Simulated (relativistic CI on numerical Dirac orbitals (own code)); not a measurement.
# Relativistic CI calculation for Mn²⁺

System: Mn²⁺.
Method: Dirac-Coulomb-Breit CI, KLI orbitals optimised for each configuration, model QED (radiative potential, 1s self-energy scaled to tabulated hydrogen-like ionisation energies), valence Slater integrals scaled by 0.9, multiplet model of core-to-valence dipole absorption (relativistic CI on numerical Dirac orbitals, in-house).

## Key numbers

- outcome: converged
- hardware: 1 CPU thread, shared host
- CPU time: 1.2 s

## Remarks

Limits: free-ion energies, so absolute edge positions are off by a few eV from solids; core and valence shell share one n, so the strongest features autoionise and are far broader and can lie several eV off in experiment.

## Input
```
atom Mn  Z=25  charge=2  electrons=23
nucleus A=55  rms_radius_fm=3.7057
hamiltonian dirac-coulomb  breit=on  qed=on  c_scale=1
orbitals kli  potential=per-configuration
slater_scale 0.9
correlation none
mixing on
configurations
  [Ar] 3d5
  [Ne] 3s2 3p5 3d6
end
absorption M2,3 T=300 lorentz=0.8 gauss=0.3
crystal_field free
```

The program writes its results to a structured record and prints no log; tables and figures of this report are taken from that record.

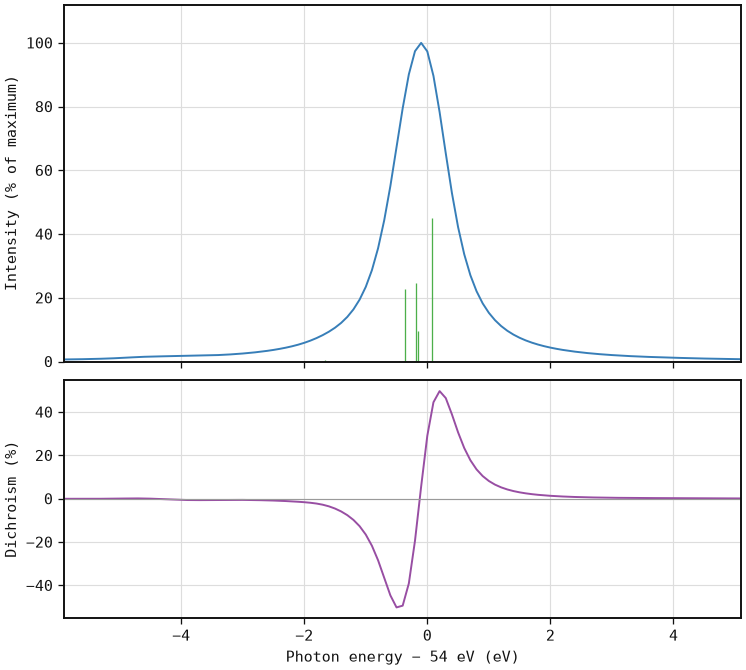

*M₂,₃ X-ray absorption of Mn²⁺, [Ar] 3d⁵, in no crystal field (free ion). Sticks are the strongest transitions, on a scale of their own. Multiplet model: relativistic Dirac–Coulomb–Breit theory, one configuration a step, Slater integrals scaled by 0.9, 300 K, Voigt broadening (Lorentzian 0.8 eV, Gaussian 0.3 eV full widths), computed with a radial Dirac CI code. Dichroism is for the ground state at zero temperature, magnetised by an exchange field of 10 meV on Sz.*

The main maxima lie at 53.9 eV (100), heights in % of the largest; the centroid is at 53.9 eV. The ground state has S = 2.50. The circular dichroism (Δm = −1 less Δm = +1) is largest at 53.5 eV, −50 % of the isotropic maximum. The magnetised ground state has ⟨Lz⟩ = 0.00 and ⟨Sz⟩ = −2.50.
